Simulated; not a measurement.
# Calculations on Si₂H₈SO

### Relaxation

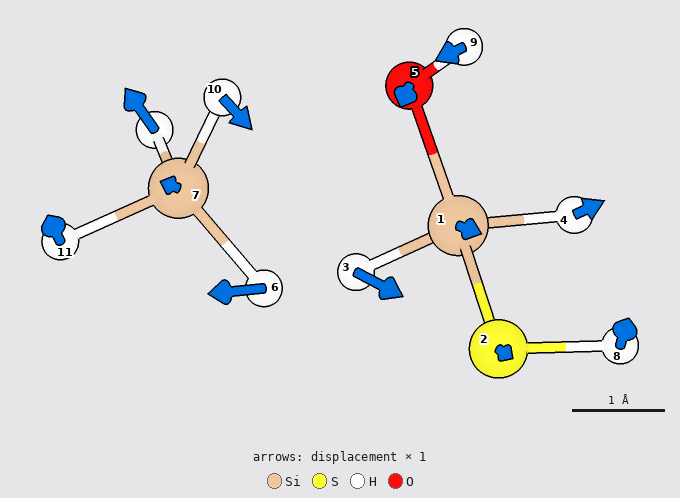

A relaxation of Si₂H₈SO. The starting structure is drawn; blue arrows show the displacements, at their true length. The two geometries are superimposed by the best rigid fit.

Style: ball-and-stick. Shown at a tilt.

The run was meant to prepare an end point of a later path (reaction) calculation, from a guessed geometry; whether the relaxed structure still is that end point isn't judged here.

The calculation used an electronic-structure code, RKS BLYP-D4/cc-pVDZ. Set-up: no spin polarisation; force threshold 0.03 eV/Å; at most 50 steps.

### Which element moves most?

Hydrogen: up to 0.76 Å, against 0.37 Å for oxygen.

### What happened in the run?

The largest move after the best rigid fit is that of an H atom, 0.76 Å. By element the largest moves are H 0.76 Å, O 0.37 Å, Si 0.33 Å, S 0.24 Å. Near-neighbour distances that change, for instance: H–Si 1.451 → 1.503 Å, S–Si 2.169 → 2.193 Å. Among the angles between lasting bonds that change: S–Si–H 111.3° → 108.3°, Si–S–H 90.8° → 93.8°. Over 20 accepted moves (23 points after the start) the energy falls by 0.127 eV. Largest force component: 1.2 eV/Å at the start, 0.026 eV/Å at the end. The line search rejected the trial steps at points 2, 5, 20 of the run, counted from 0. The forces were under the threshold at step 15 (counted from 0), but the run went on from there. Cost: 21 s on 2 threads of AMD EPYC 9R45 96-Core Processor (Zen 5) (shared host), peak memory 0.17 GiB.

Limits of the set-up: the start holds two separate molecules, 2.6 Å apart at their closest, whose relative position is a soft coordinate.

### Relaxation

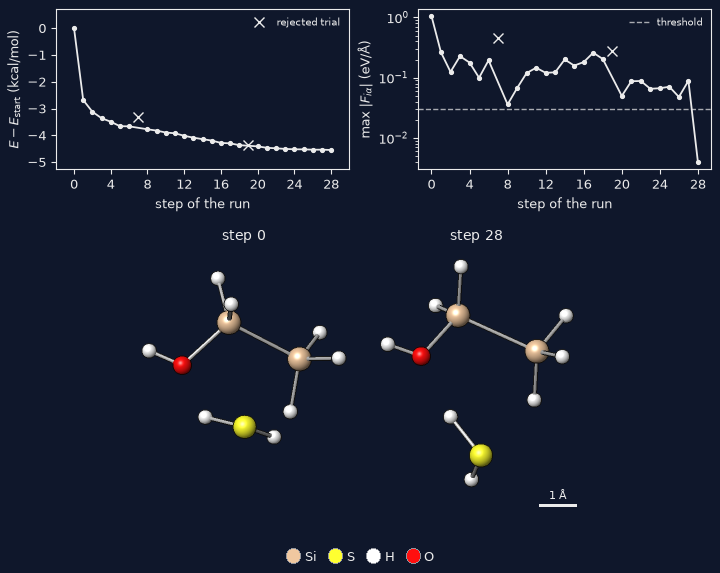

First and last geometry of a relaxation of Si2H8SO, with the history of the run. A ball-and-stick model, seen from a free direction.

The run was meant to prepare an end point of a later path (reaction) calculation, from a guessed geometry; whether the relaxed structure still is that end point isn't judged here.

Computed with RKS BLYP-D4/cc-pVDZ.

Input file:
```yaml
crystal:
  periodic: [false, false, false]
  atoms:
    - { symbol: Si, position_ang: [0.257838, -0.564355, -1.069358] }
    - { symbol: S, position_ang: [1.6299, 0.971493, 1.718148] }
    - { symbol: H, position_ang: [-0.316644, -1.133814, -2.350583] }
    - { symbol: H, position_ang: [1.524219, -1.321111, -0.772582] }
    - { symbol: O, position_ang: [0.540733, 1.126608, -1.327527] }
    - { symbol: H, position_ang: [0.297773, 0.983008, 2.01708] }
    - { symbol: Si, position_ang: [-1.282026, -0.71367, 0.581824] }
    - { symbol: H, position_ang: [1.392416, 1.562019, 0.500814] }
    - { symbol: H, position_ang: [0.951218, 1.333057, -2.190902] }
    - { symbol: H, position_ang: [-1.619126, 0.650502, 1.126785] }
    - { symbol: H, position_ang: [-0.813399, -1.582826, 1.71757] }
    - { symbol: H, position_ang: [-2.562801, -1.31081, 0.048832] }
basis:
  gaussian: { orbitals: cc-pVDZ }
hamiltonian:
  xc: blyp
  dispersion: d4
relax:
  f_tol: 0.03
  max_steps: 50
output:
  orbitals: {}
```

Command:
```bash
dft run input.yaml --threads 2 --pin off --max-ram 3072MiB --backend cpu --events-out ev --progress --plain --runs-dir out
```

Did the run converge, and what did it change?

Answer. It converged. H6 moves most after the best rigid fit: 1.54 Å. By element the largest moves are H 1.54 Å, O 0.85 Å, S 0.83 Å, Si 0.39 Å. Some distances before and after: Si1–Si7 2.263 → 2.365 Å, Si1–H4 1.505 → 1.511 Å, Si1–O5 1.734 → 1.728 Å, Si7–H10 1.507 → 1.502 Å. Bond angles that change, for instance: Si1–Si7–H12 110.2° → 105.4°, H4–Si1–Si7 113.3° → 110.8°, H3–Si1–O5 107.6° → 110.0°. Among other motions, groups turn about Si1–Si7 by about 60°. The energy falls by 4.54 kcal/mol in 26 accepted moves (28 points after the start). The largest force component goes from 1.1 to 0.004 eV/Å. The line search rejected the trial steps at points 7, 19 of the run, counted from 0.

### Path

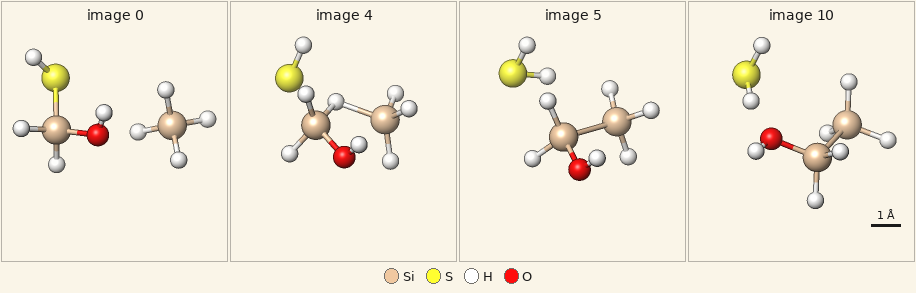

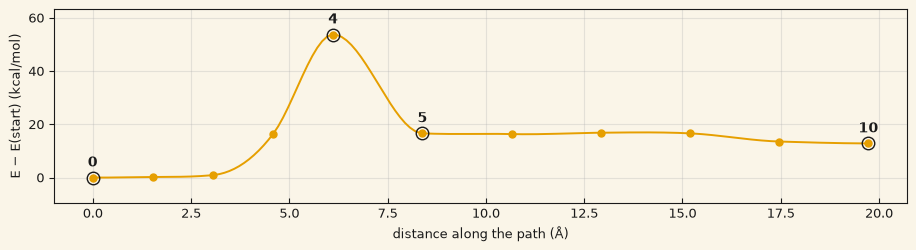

A nudged-elastic-band calculation for Si₂H₈SO, made up at the start of SiH₄SO and SiH$_{4}$. Images are numbered from 0 (start) to 10 (end). A ball-and-stick model, seen at a tilt.

Computed with an electronic-structure code, RKS BLYP-D4/cc-pVDZ. Run with 9 movable images; climbing image; force threshold 0.05 eV/Å; iteration limit 60; starting path through a guess of the saddle point.

Question: What happens along the path, and what is the barrier?

Answer: The path has more than one stage, and so few images may leave a stage unresolved. Breaking: H–Si (1.50 → 4.05 Å), S–Si (2.19 → 4.34 Å). Forming: H–S (3.46 → 1.37 Å), Si–Si (4.11 → 2.36 Å). Forward barrier 53.7 kcal/mol, backward barrier 40.9 kcal/mol, with image 4 at the top; the reaction energy is +12.8 kcal/mol. The band converged in 54 iterations. The largest component of the band force went from 82 to 0.035 eV/Å. The climbing image converged on the top of the path. Its vibrational analysis gives one imaginary mode (847i cm⁻¹), as a transition state must have.

Limits of the set-up: the start holds two separate molecules, 2.8 Å apart at their closest, whose relative position is a soft coordinate.

Cost: 6.2 min on 2 threads of AMD EPYC 9R45 96-Core Processor (Zen 5) (shared host), peak memory 0.18 GiB.
